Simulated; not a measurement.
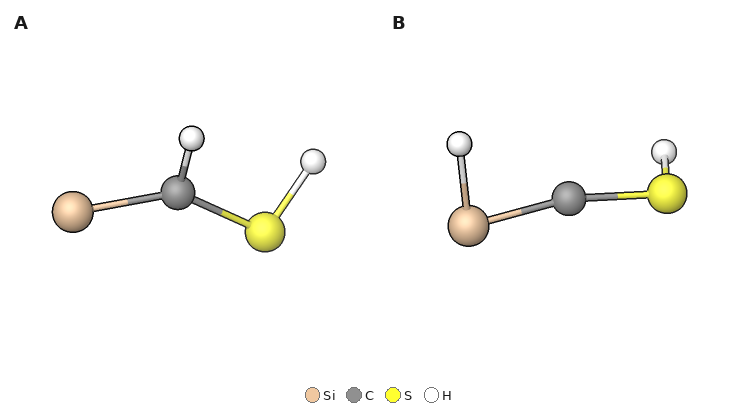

2 stationary structures of one formula. Geometries: PBE-D4/def2-SVP. Electronic energies: PBE-D4/def2-SVP, without zero-point energy. No frequency run is at hand to confirm each as a minimum.

Question: Rank them by energy, lowest first.

Answer: A is lowest (C1); B lies 0.515 eV above it.

Timing: of two timed runs behind this (inputs of 5 atoms), the shorter took 5.5 s of wall time and the longer 6.5 s, on 2 threads of Intel Xeon 6975P-C. The hosts were shared, and the program was a development build.
